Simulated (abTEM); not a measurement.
# Rocking curve of the 001 reflection of MgBr₂

MgBr₂ in the trigonal space group P3̄m1, with a = 3.892 Å and c = 7.069 Å. A beam of 100 keV electrons is tilted in steps through the Bragg condition of 001 (1.0 on the axis, a tilt of 2.62 mrad), in a multislice simulation (abTEM) with the atoms at rest. It is also turned 46 mrad off the zone axis [210], so that at the Bragg condition 80 % or more of the intensity stays in the row of reflections through the direct beam and 001.

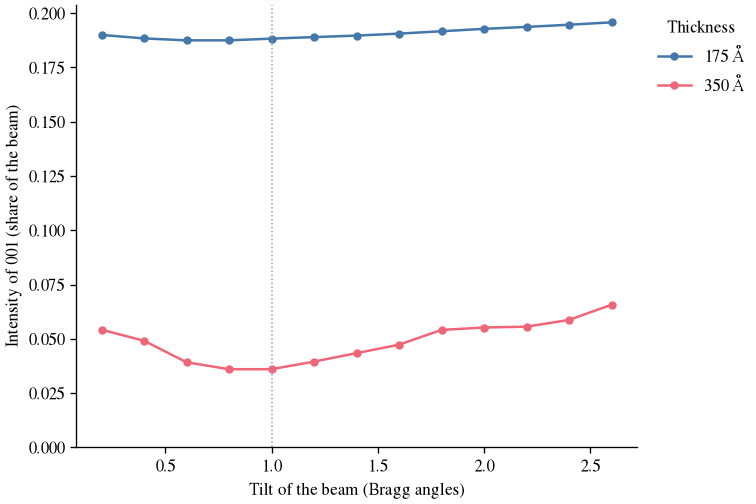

Behind 350 Å the highest value shown is 6.6 %, at 2.6 Bragg angles. The potential includes the change by bonding. With free atoms alone the curve for 350 Å would differ by up to 5 % of its highest value; such differences let electron diffraction measure bonding.

Run time: 83 s on 1 thread of Intel Xeon at 2.80GHz (Skylake/Cascade Lake), shared host (abTEM, rocking curves, MgBr2).
